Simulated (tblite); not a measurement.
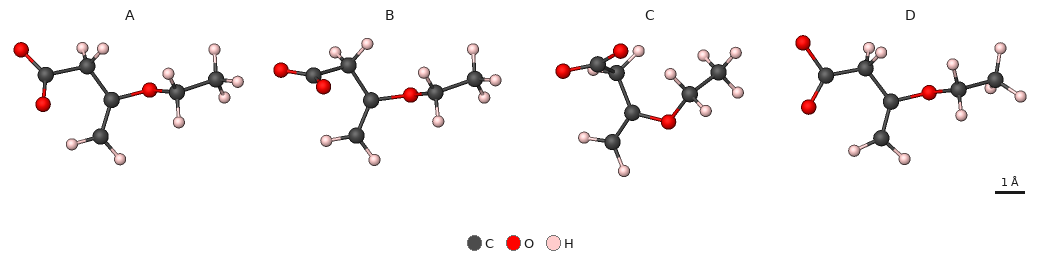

4 geometries from one relaxation of C₆H₉O₃ (charge −1), in shuffled order. Style: ball-and-stick. Shown face on.

Method: tblite, GFN2-xTB geometry optimisation, gas phase. 

### Put them in the order of the run, from the start to the converged end.

D, A, B, C. They are steps 0, 108, 143, 260, at +40.4 kcal/mol, +9.51 kcal/mol, +7.67 kcal/mol relative to the last. The largest move after the best rigid fit is that of an O atom, 3.45 Å. Largest moves by element: O 3.45 Å, H 1.81 Å, C 1.33 Å. Near-neighbour distances that change, for instance: C–O 1.413 → 1.226 Å, C–C 1.444 → 1.629 Å, C–H 1.145 → 1.091 Å, C–H 1.111 → 1.076 Å. Among the angles between lasting bonds that change: O–C–O 114.9° → 130.4°, C–C–O 128.6° → 114.7°, O–C–H 113.9° → 105.1°. Among other motions, groups turn about C–C by about 100°, C–O by about 90°, C–C by about 85°. Over 260 geometry steps the energy falls by 40.4 kcal/mol.

Run time: the GFN2-xTB geometry optimisation behind this (18 atoms in its input) needed 3 s of wall time on one thread of Intel Xeon, with a peak memory of 0.18 GiB. The host was shared with other jobs.
